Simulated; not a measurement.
# ReS: a scan of the volume, part 2 of 2

Aim, for ReS: follow energy and moments against volume.

DFT PBE, scalar-relativistic, plane waves, PAW. Earlier steps stand in the parts before.

**4. V/V0 = 1.2, start: large parallel starting moments**

input.yaml reads:

```yaml
crystal:
  lattice:
    - [3.1619670759, 0.0, 0.0]
    - [0.0, 3.1619670759, 0.0]
    - [0.0, 0.0, 3.1619670759]
  atoms:
    - { symbol: Re, position: [0.0, 0.0, 0.0], spin: 3.5 }
    - { symbol: S, position: [0.5, 0.5, 0.5] }
basis:
  ecutwfc: 420
kpoints:
  mp_grid: { grid: [14, 14, 14] }
hamiltonian:
  xc: pbe
scf:
  occupations: { method: gaussian, width: 0.1 }
output:
  forces: true
  stress: true
  eigenvalues: true
  populations: true
magnetization:
  spin_polarized: true
```

Launch:

```bash
> dft run input.yaml --threads 1 --pin off --max-ram 2560MiB --backend cpu --events-out ev --progress --plain --runs-dir out
```

The program printed:

```text
Warning: RAYON_NUM_THREADS=1 ignored (pool sized by the plan → 1); use --threads N
Engine: dft, x86_64-unknown-linux-gnu
Pseudopotentials: kind: paw
Pseudopotential: Re, paw, valence charge 15, recommended cutoff 420 eV (normal), Re.paw
Pseudopotential: S, paw, valence charge 6, recommended cutoff 420 eV (normal), S.paw
Functional definition: PBE
  parameter kappa = 0.804
  parameter beta = 0.06672455060314922
  exchange = pbe_x(kappa = kappa, mu = beta*pi^2/3)
  correlation = pbe_c(beta = beta)
Crystal: 2 atoms, lattice volume = 31.613 Å³
Basis set: ecut = 420 eV, 619 PW (Γ), exchange–correlation on 48×48×48 points (8 copies of the dense FFT grid, shifted against one another)
Bands: 17, of which v1, the nominal top of the filled ones, is band 11 counted from 1 (10 counted from 0)
Symmetry: 48 space group operations
Space group: Pm-3m (ITA 221), of the structure as read, at distance tolerance 3.2e-5 Å
Magnetic group: BNS 221.92 (UNI 1594), of the structure as read, at distance tolerance 3.2e-5 Å
k-points: 120 of 2744
Non-local potential: Re, projectors of the file, l = 0: 3, l = 1: 2, l = 2: 2, l = 3: 1
Non-local potential: S, projectors of the file, l = 0: 2, l = 1: 2, l = 2: 2
PAW form: soft (Blöchl's): semilocal exchange-correlation on the pseudo side does not see the compensation charge
PAW one-centre angular grid: Re, 590 points (default); XC on 64 Gauss nodes
PAW one-centre angular grid: S, 110 points (default); XC on 64 Gauss nodes
Initial density: superposition of atomic densities (chi_scale 0.1, normalization cell)
Starting moments: Σ|m| = 3.5 μB on 1 of 2 sites
Initial wavefunctions: pseudopotential atomic-orbital guess
Functional: x = pbe(κ = 0.804, μ = 0.2195149727645171), c = pbe(β = 0.06672455060314922)
iter 1 solved again at ethr=1.33e-3 eV; its pass at ethr=3.10e-3 eV (dr2=2.80e-1 eV) is discarded
SCF iter   1: F=—  HF=-11769.141297 eV  |F-HF|=—  |Δ(HF+E_count)|=         —  Δρ=8.27e-2 (↑8.27e-2 ↓6.67e-2)  dr2=2.83e-1  dr2_m=1.57e0  M=0.817 μB ∫|m|=0.906 μB  β_m=0.30  ethr=1.33e-3  ⟨swp⟩=1.0  Hψ=27710  notcnv=0
Mixer restart at iter 1: flushing history
preconditioner: auto → none  [metal: Δε(μ)=0.006 eV  Ē_g=10.509 eV  σ=0.100 eV  W_gap=0.04  n_scr=6 (ndim 8)  ℏωp=23.8 eV  f_vac=0.000  D(μ)=1.31/eV (n_scr^D=6)  sad-step TF]
SCF iter   2: F=—  HF=-11768.860885 eV  |F-HF|=—  |Δ(HF+E_count)|=   2.80e-1  Δρ=5.98e-2 (↑5.98e-2 ↓4.97e-2)  dr2=1.32e-1  dr2_m=8.40e-1  M=0.723 μB ∫|m|=0.798 μB  β_m=0.65  ethr=1.33e-3  ⟨swp⟩=2.0  Hψ=5148  notcnv=0
SCF iter   3: F=—  HF=-11768.670521 eV  |F-HF|=—  |Δ(HF+E_count)|=   1.90e-1  Δρ=1.06e-2 (↑1.06e-2 ↓6.83e-3)  dr2=3.51e-2  dr2_m=1.89e-2  M=0.268 μB ∫|m|=0.305 μB  β_m=0.54  ethr=6.27e-4  ⟨swp⟩=2.5  Hψ=8602  notcnv=0  defer=187
SCF iter   4: F=—  HF=-11768.660346 eV  |F-HF|=—  |Δ(HF+E_count)|=   1.02e-2  Δρ=5.48e-3 (↑3.86e-3 ↓5.48e-3)  dr2=1.15e-3  dr2_m=6.17e-3  M=0.207 μB ∫|m|=0.236 μB  β_m=0.77  ethr=1.67e-4  ⟨swp⟩=1.9  Hψ=6272  notcnv=0  defer=207
SCF iter   5: F=—  HF=-11768.665033 eV  |F-HF|=—  |Δ(HF+E_count)|=   4.69e-3  Δρ=2.34e-3 (↑2.34e-3 ↓2.27e-3)  dr2=1.44e-4  dr2_m=1.49e-3  M=0.117 μB ∫|m|=0.131 μB  β_m=0.89  ethr=5.50e-6  ⟨swp⟩=2.0  Hψ=6850  notcnv=0  defer=174
SCF iter   6: F=—  HF=-11768.665998 eV  |F-HF|=—  |Δ(HF+E_count)|=   9.65e-4  Δρ=9.86e-4 (↑9.86e-4 ↓9.14e-4)  dr2=1.02e-4  dr2_m=2.38e-4  M=0.044 μB ∫|m|=0.048 μB  β_m=0.91  ethr=6.88e-7  ⟨swp⟩=2.0  Hψ=6689  notcnv=0  defer=238
SCF iter   7: F=—  HF=-11768.666087 eV  |F-HF|=—  |Δ(HF+E_count)|=   8.87e-5  Δρ=3.46e-4 (↑3.46e-4 ↓1.33e-4)  dr2=9.00e-5  dr2_m=7.81e-6  M=0.006 μB ∫|m|=0.006 μB  β_m=0.95  ethr=4.85e-7  ⟨swp⟩=2.0  Hψ=6895  notcnv=0  defer=271
SCF iter   8: F=—  HF=-11768.666099 eV  |F-HF|=—  |Δ(HF+E_count)|=   1.21e-5  Δρ=1.94e-5 (↑1.94e-5 ↓1.72e-5)  dr2=9.61e-8  dr2_m=6.82e-8  M=-0.001 μB ∫|m|=0.001 μB  β_m=0.98  ethr=4.29e-7  ⟨swp⟩=2.3  Hψ=5892  notcnv=0  defer=274
SCF iter   9: F=—  HF=-11768.666099 eV  |F-HF|=—  |Δ(HF+E_count)|=   5.26e-8  Δρ=5.55e-6 (↑3.52e-6 ↓5.55e-6)  dr2=5.00e-9  dr2_m=5.26e-9  M=-0.000 μB ∫|m|=0.000 μB  β_m=0.99  ethr=4.58e-10  ⟨swp⟩=2.0  Hψ=6674  notcnv=0  defer=274
SCF iter  10: F=—  HF=-11768.666099 eV  |F-HF|=—  |Δ(HF+E_count)|=   4.46e-9  Δρ=1.16e-6 (↑1.16e-6 ↓2.82e-7)  dr2=9.90e-10  dr2_m=8.84e-11  M=-0.000 μB ∫|m|=0.000 μB  β_m=0.99  ethr=2.38e-11  ⟨swp⟩=2.0  Hψ=6074  notcnv=0  defer=274
SCF iter  11: F=-11768.666099 eV  HF=-11768.666099 eV  |F-HF|=1.82e-11  |Δ(HF+E_count)|=  8.19e-11  Δρ=1.72e-7 (↑1.72e-7 ↓3.97e-8)  dr2=1.47e-11  dr2_m=2.54e-12  M=-0.000 μB ∫|m|=0.000 μB  ethr=4.71e-12  ⟨swp⟩=5.0  Hψ=14300  notcnv=0
SCF 1 converged in 11 iterations: F = -11768.666099 eV  dr2 = 1.47e-11
WARN: the starting moments were not kept: the SCF closed with an absolute magnetisation of 1.1e-5 μB, where they sum to 3.5 μB in size (1 site). That is at most 0.1 of that sum. Measured as dr2_m measures the in/out step, that magnetisation stands 3.3e-11 eV from none, at or under the dr2_threshold of 1.0e-7 eV: it is no larger than a step whose dr2_m would equal this threshold. The system may hold no moment; this SCF shows only that its start led to no more than that. To try another start: raise the starting moments (crystal.atoms[].spin, magnetization.per_species, magnetization.initial_magnetization, or on a non-collinear deck that types none of these the spinor_matrix: blocks that start its atoms; where the total moment is fixed, keep their sum and leave initial_magnetization as it is; typed ones take the place of any that the run laid by itself, positive ones on a crystal's lanthanoids without a Hubbard term where scf.initial_density.shell_occupations: [] is typed) or, if the notice of its spin-set hold's release reads "site moments contracting" or "site moments show no strong build", lengthen the hold (scf.mixing.spin_hold: { on: { confirm: 4 } }). Each may lead to a state that holds a moment. A second SCF, from the converged charge density, with the starting moments and any scf.initial_density.shell_occupations laid on it anew, would have followed, and was not run: the deck does not ask for one (magnetization.retry_lost_moments is false, the default). To let it run, set magnetization.retry_lost_moments: true and run the deck again, where that key's refused combinations let it; where memory then withholds it, that run's warning says so.
SCF converged after 11 iterations
Magnetization: -0.0000 μB (10.5000 up, 10.5000 down)
Absolute magnetization: 0.0000 μB (∫|ρ↑−ρ↓|, with the PAW one-centre terms)
Spin contamination: 0.0000 ħ² per cell (⟨S²⟩ above its minimum at these occupations)
Per-site moments (μB) at R_I (Å): [(-8.75120160358281e-6, 1.1295668231345017), (4.7011656685816276e-7, 1.1295668231345017)]
Free energy (F): -11768.666099 eV
Harris-Foulkes:  -11768.666099 eV  (|F-HF|=1.82e-11)
Internal energy: -11768.653840 eV  (E = F + TS)
E sigma→0 (E₀):  -11768.659969 eV
Entropy (-TS):   -0.012259 eV (-6.130 meV/atom)
Fermi energy:    16.547801 eV
--- Per-component energies (eV) ---
  E_band       = -136.181565
  E_kinetic    = 638.935773
  E_local      = -1112.514734  (includes V_loc(G=0)·N_el)
  E_nonlocal   = 80.426903
  E_hartree    = 395.563633
  E_xc         = -496.690906
  E_vxc        = -386.182070  (∫ρ·V_xc dr)
  E_paw        = -9259.488943  (= ΣΔE_a)
  E_vpaw       = -147.974508  (= ΣTr[D̂ρ^β])
  E_aug_tail   = -0.000073  (compensation charges beyond the density's cutoff)
  E_ewald      = -2014.885491
  E_smearing   = -0.012259  (= −TS)
  E_closure    = 0.000000  (closes the sum)
  Σ components = -11768.666099   (vs F -11768.666099, Δ=0.00e0)
--- Forces (eV/Å), atoms counted from 1 ---
  atom   1  Re    -0.00000000     0.00000000    -0.00000000
  atom   2  S      0.00000000    -0.00000000    -0.00000000
  max |Σ_I F_I| component: 2.56e-30 eV/Å
--- Stress (GPa, compression-positive) ---
      -28.978807      -0.000000       0.000000
       -0.000000     -28.978807       0.000000
        0.000000       0.000000     -28.978807
  P = ⅓ Tr σ = -28.9788 GPa (-289.788 kbar)
--- Band table (eV; the first three rows and the last of 240) ---
  k-point 0 ↑: bands = ["-63.8262", "-25.6230", "-25.6230", "-25.6230", "0.3593", "12.6507", "12.6507", "13.9639", "13.9639", "13.9639", "16.6715", "16.6715", "16.6715", "17.1130", "25.3817", "25.3817", "31.8273"]
  k-point 1 ↑: bands = ["-63.8260", "-25.6311", "-25.6223", "-25.6223", "0.4215", "12.3225", "12.6866", "13.8448", "13.8448", "13.9589", "16.6891", "16.8236", "16.8236", "17.5429", "25.1457", "25.5322", "30.6255"]
  k-point 2 ↑: bands = ["-63.8252", "-25.6537", "-25.6204", "-25.6204", "0.6031", "11.4305", "12.7901", "13.5575", "13.5575", "14.2346", "16.7389", "17.2134", "17.2134", "18.4291", "24.5416", "25.9555", "29.1027"]
  k-point 119 ↓: bands = ["-63.8097", "-25.7460", "-25.7460", "-25.7460", "3.9148", "9.0918", "9.0918", "9.0918", "18.3667", "18.3667", "18.7903", "18.7903", "18.7903", "20.1203", "20.1203", "20.1203", "23.3826"]
--- Löwdin populations: 2 sites ---
  site symbol       q [e]    m [muB]
     0     Re     14.6847    -0.0000
     1      S      6.0591     0.0000
  spilling = 0.012198 (of n_electrons = 21.000000)
```

It took 19 s on 1 thread of Intel Xeon at 2.50GHz (Skylake/Cascade Lake), shared host; peak memory 0.42 GiB.

This run gives -5884.3300 eV/atom at zero smearing, pressure -28.98 GPa and no gap on the mesh. The moments have vanished. The log warns that the starting moments were lost.

**5. V/V0 = 1.3, start: large parallel starting moments**

input.yaml: that of step 4 with these lines changed.

```diff
@@ -2,5 +2,5 @@
   lattice:
-    - [3.1619670759, 0.0, 0.0]
-    - [0.0, 3.1619670759, 0.0]
-    - [0.0, 0.0, 3.1619670759]
+    - [3.2474667435, 0.0, 0.0]
+    - [0.0, 3.2474667435, 0.0]
+    - [0.0, 0.0, 3.2474667435]
   atoms:
```

Launch:

```bash
> dft run input.yaml --threads 1 --pin off --max-ram 2560MiB --backend cpu --events-out ev --progress --plain --runs-dir out
```

The program printed:

```text
Warning: RAYON_NUM_THREADS=1 ignored (pool sized by the plan → 1); use --threads N
[... 9 set-up lines as earlier in the session ...]
Crystal: 2 atoms, lattice volume = 34.248 Å³
Basis set: ecut = 420 eV, 691 PW (Γ), exchange–correlation on 48×48×48 points (8 copies of the dense FFT grid, shifted against one another)
Bands: 17, of which v1, the nominal top of the filled ones, is band 11 counted from 1 (10 counted from 0)
[... 2 set-up lines as earlier in the session ...]
Magnetic group: BNS 221.92 (UNI 1594), of the structure as read, at distance tolerance 3.2e-5 Å
k-points: 120 of 2744
[... 6 set-up lines as earlier in the session ...]
Starting moments: Σ|m| = 3.5 μB on 1 of 2 sites
[... 2 set-up lines as earlier in the session ...]
iter 1 solved again at ethr=1.35e-3 eV; its pass at ethr=3.10e-3 eV (dr2=2.85e-1 eV) is discarded
SCF iter   1: F=—  HF=-11768.573241 eV  |F-HF|=—  |Δ(HF+E_count)|=         —  Δρ=7.46e-2 (↑7.46e-2 ↓5.93e-2)  dr2=2.88e-1  dr2_m=1.36e0  M=0.989 μB ∫|m|=1.094 μB  β_m=0.30  ethr=1.35e-3  ⟨swp⟩=1.0  Hψ=27430  notcnv=0
Mixer restart at iter 1: flushing history
preconditioner: auto → none  [metal: Δε(μ)=0.000 eV  Ē_g=9.909 eV  σ=0.100 eV  W_gap=0.00  n_scr=6 (ndim 8)  ℏωp=22.9 eV  f_vac=0.000  D(μ)=1.55/eV (n_scr^D=18)  sad-step TF]
SCF iter   2: F=—  HF=-11768.326837 eV  |F-HF|=—  |Δ(HF+E_count)|=   2.46e-1  Δρ=5.42e-2 (↑5.42e-2 ↓4.44e-2)  dr2=1.34e-1  dr2_m=7.37e-1  M=0.889 μB ∫|m|=0.985 μB  β_m=0.65  ethr=1.35e-3  ⟨swp⟩=2.0  Hψ=5104  notcnv=0
SCF iter   3: F=—  HF=-11768.141849 eV  |F-HF|=—  |Δ(HF+E_count)|=         —  Δρ=9.57e-3 (↑9.57e-3 ↓6.33e-3)  dr2=2.56e-2  dr2_m=1.78e-2  M=0.436 μB ∫|m|=0.485 μB  β_m=0.65  ethr=6.38e-4  ⟨swp⟩=2.5  Hψ=8483  notcnv=0  defer=206
Mixer restart at iter 3: flushing history
SCF iter   4: F=—  HF=-11768.135611 eV  |F-HF|=—  |Δ(HF+E_count)|=   6.24e-3  Δρ=7.22e-3 (↑3.69e-3 ↓7.22e-3)  dr2=1.65e-2  dr2_m=8.22e-3  M=0.353 μB ∫|m|=0.392 μB  β_m=0.61  ethr=1.22e-4  ⟨swp⟩=2.4  Hψ=8128  notcnv=0  defer=364
SCF iter   5: F=—  HF=-11768.139206 eV  |F-HF|=—  |Δ(HF+E_count)|=   3.60e-3  Δρ=4.87e-3 (↑4.87e-3 ↓4.48e-3)  dr2=5.29e-4  dr2_m=6.78e-3  M=0.296 μB ∫|m|=0.330 μB  β_m=0.52  ethr=7.85e-5  ⟨swp⟩=2.4  Hψ=7365  notcnv=0  defer=163
SCF iter   6: F=—  HF=-11768.141261 eV  |F-HF|=—  |Δ(HF+E_count)|=   2.05e-3  Δρ=2.87e-3 (↑2.87e-3 ↓2.84e-3)  dr2=4.34e-4  dr2_m=2.48e-3  M=0.180 μB ∫|m|=0.201 μB  β_m=0.66  ethr=2.52e-6  ⟨swp⟩=2.0  Hψ=6708  notcnv=0  defer=216
SCF iter   7: F=—  HF=-11768.141977 eV  |F-HF|=—  |Δ(HF+E_count)|=   7.16e-4  Δρ=8.90e-4 (↑8.90e-4 ↓4.17e-4)  dr2=1.88e-4  dr2_m=1.21e-4  M=0.033 μB ∫|m|=0.036 μB  β_m=0.83  ethr=2.07e-6  ⟨swp⟩=2.0  Hψ=6776  notcnv=0  defer=311
SCF iter   8: F=—  HF=-11768.142186 eV  |F-HF|=—  |Δ(HF+E_count)|=   2.09e-4  Δρ=1.14e-4 (↑4.62e-5 ↓1.14e-4)  dr2=7.49e-6  dr2_m=1.58e-6  M=-0.005 μB ∫|m|=0.005 μB  β_m=0.86  ethr=8.95e-7  ⟨swp⟩=2.0  Hψ=6909  notcnv=0  defer=317
SCF iter   9: F=—  HF=-11768.142194 eV  |F-HF|=—  |Δ(HF+E_count)|=   7.75e-6  Δρ=1.53e-5 (↑1.38e-5 ↓1.53e-5)  dr2=2.52e-7  dr2_m=4.08e-8  M=0.000 μB ∫|m|=0.000 μB  β_m=0.93  ethr=3.57e-8  ⟨swp⟩=2.1  Hψ=5844  notcnv=0  defer=317
SCF iter  10: F=—  HF=-11768.142194 eV  |F-HF|=—  |Δ(HF+E_count)|=   1.49e-7  Δρ=1.69e-6 (↑1.68e-6 ↓1.69e-6)  dr2=6.74e-9  dr2_m=1.18e-10  M=-0.000 μB ∫|m|=0.000 μB  β_m=0.97  ethr=1.20e-9  ⟨swp⟩=2.2  Hψ=5977  notcnv=0  defer=317
SCF iter  11: F=-11768.142194 eV  HF=-11768.142194 eV  |F-HF|=3.75e-10  |Δ(HF+E_count)|=  9.60e-10  Δρ=6.22e-7 (↑6.22e-7 ↓2.30e-7)  dr2=4.34e-10  dr2_m=1.97e-11  M=-0.000 μB ∫|m|=0.000 μB  ethr=3.21e-11  ⟨swp⟩=5.8  Hψ=15511  notcnv=0
SCF 1 converged in 11 iterations: F = -11768.142194 eV  dr2 = 4.34e-10
WARN: the starting moments were not kept: the SCF closed with an absolute magnetisation of 4.5e-5 μB, where they sum to 3.5 μB in size (1 site). That is at most 0.1 of that sum. Measured as dr2_m measures the in/out step, that magnetisation stands 5.0e-10 eV from none, at or under the dr2_threshold of 1.0e-7 eV: it is no larger than a step whose dr2_m would equal this threshold. The system may hold no moment; this SCF shows only that its start led to no more than that. To try another start: raise the starting moments (crystal.atoms[].spin, magnetization.per_species, magnetization.initial_magnetization, or on a non-collinear deck that types none of these the spinor_matrix: blocks that start its atoms; where the total moment is fixed, keep their sum and leave initial_magnetization as it is; typed ones take the place of any that the run laid by itself, positive ones on a crystal's lanthanoids without a Hubbard term where scf.initial_density.shell_occupations: [] is typed) or, if the notice of its spin-set hold's release reads "site moments contracting" or "site moments show no strong build", lengthen the hold (scf.mixing.spin_hold: { on: { confirm: 4 } }). Each may lead to a state that holds a moment. A second SCF, from the converged charge density, with the starting moments and any scf.initial_density.shell_occupations laid on it anew, would have followed, and was not run: the deck does not ask for one (magnetization.retry_lost_moments is false, the default). To let it run, set magnetization.retry_lost_moments: true and run the deck again, where that key's refused combinations let it; where memory then withholds it, that run's warning says so.
SCF converged after 11 iterations
Magnetization: -0.0000 μB (10.5000 up, 10.5000 down)
Absolute magnetization: 0.0000 μB (∫|ρ↑−ρ↓|, with the PAW one-centre terms)
Spin contamination: 0.0000 ħ² per cell (⟨S²⟩ above its minimum at these occupations)
Per-site moments (μB) at R_I (Å): [(-3.498765301096785e-5, 1.160110337849151), (2.6669612094776354e-6, 1.160110337849151)]
Free energy (F): -11768.142194 eV
Harris-Foulkes:  -11768.142194 eV  (|F-HF|=3.75e-10)
Internal energy: -11768.130048 eV  (E = F + TS)
E sigma→0 (E₀):  -11768.136121 eV
Entropy (-TS):   -0.012146 eV (-6.073 meV/atom)
Fermi energy:    14.849528 eV
--- Per-component energies (eV) ---
  E_band       = -166.394394
  E_kinetic    = 634.532577
  E_local      = -1184.918707  (includes V_loc(G=0)·N_el)
  E_nonlocal   = 81.115940
  E_hartree    = 417.165795
  E_xc         = -494.720840
  E_vxc        = -383.552246  (∫ρ·V_xc dr)
  E_paw        = -9259.467377  (= ΣΔE_a)
  E_vpaw       = -147.902868  (= ΣTr[D̂ρ^β])
  E_aug_tail   = -0.000074  (compensation charges beyond the density's cutoff)
  E_ewald      = -1961.837361
  E_smearing   = -0.012146  (= −TS)
  E_closure    = -0.000000  (closes the sum)
  Σ components = -11768.142194   (vs F -11768.142194, Δ=0.00e0)
--- Forces (eV/Å), atoms counted from 1 ---
  atom   1  Re    -0.00000000     0.00000000     0.00000000
  atom   2  S      0.00000000    -0.00000000     0.00000000
  max |Σ_I F_I| component: 3.29e-31 eV/Å
--- Stress (GPa, compression-positive) ---
      -34.142406       0.000000       0.000000
        0.000000     -34.142406       0.000000
        0.000000       0.000000     -34.142406
  P = ⅓ Tr σ = -34.1424 GPa (-341.424 kbar)
--- Band table (eV; the first three rows and the last of 240) ---
  k-point 0 ↑: bands = ["-65.4630", "-27.2556", "-27.2556", "-27.2556", "-0.6378", "11.4713", "11.4713", "12.4479", "12.4479", "12.4479", "14.8926", "15.0117", "15.0117", "15.0117", "23.6005", "23.6005", "29.7708"]
  k-point 1 ↑: bands = ["-65.4628", "-27.2614", "-27.2551", "-27.2551", "-0.5836", "11.0937", "11.5027", "12.3475", "12.3475", "12.4621", "15.0264", "15.1429", "15.1429", "15.3446", "23.4014", "23.7348", "28.4364"]
  k-point 2 ↑: bands = ["-65.4623", "-27.2776", "-27.2537", "-27.2537", "-0.4258", "10.1703", "11.5930", "12.1022", "12.1022", "12.7519", "15.0682", "15.4827", "15.4827", "16.2295", "22.8847", "24.0942", "26.9947"]
  k-point 119 ↓: bands = ["-65.4522", "-27.3456", "-27.3456", "-27.3456", "2.3893", "8.0957", "8.0957", "8.0957", "16.4712", "16.4712", "17.2182", "17.2182", "17.2182", "17.9999", "17.9999", "17.9999", "20.9500"]
--- Löwdin populations: 2 sites ---
  site symbol       q [e]    m [muB]
     0     Re     14.6514    -0.0000
     1      S      6.1173     0.0000
  spilling = 0.011016 (of n_electrons = 21.000000)
```

It took 19 s on 1 thread of Intel Xeon at 2.50GHz (Skylake/Cascade Lake), shared host; peak memory 0.43 GiB.

Read-out: -5884.0681 eV/atom at zero smearing, pressure -34.14 GPa and no gap on the mesh. The moments have vanished. The log warns that the starting moments were lost.

**6. What the volume changes**

The cell is scaled evenly at fixed fractional positions; V0 is the volume of the base cell. Start: large parallel starting moments.

```tsv
V/V0	energy above the lowest (meV/atom)	pressure (GPa)
1.06	0.00	-12.7
1.12	86.6	-21.5
1.20	255	-29.0
1.30	517	-34.1
```

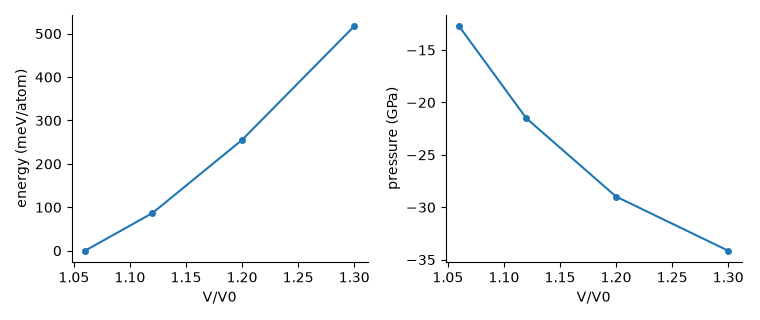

Energy above the lowest point and pressure against volume.

**7. Summary of results**

This closing draws on all 2 parts.

```
                                             quantity        value
lowest point, start “large parallel starting moments”  V/V0 = 1.06
```

For the start “large parallel starting moments” the lowest point lies at V/V0 = 1.06, the smallest volume tried; all points are expanded cells, and the minimum lies below them. From this start no run keeps a moment; that shows where this start leads, and other orders were not tried at these volumes. Spin-orbit coupling is left out for Re.
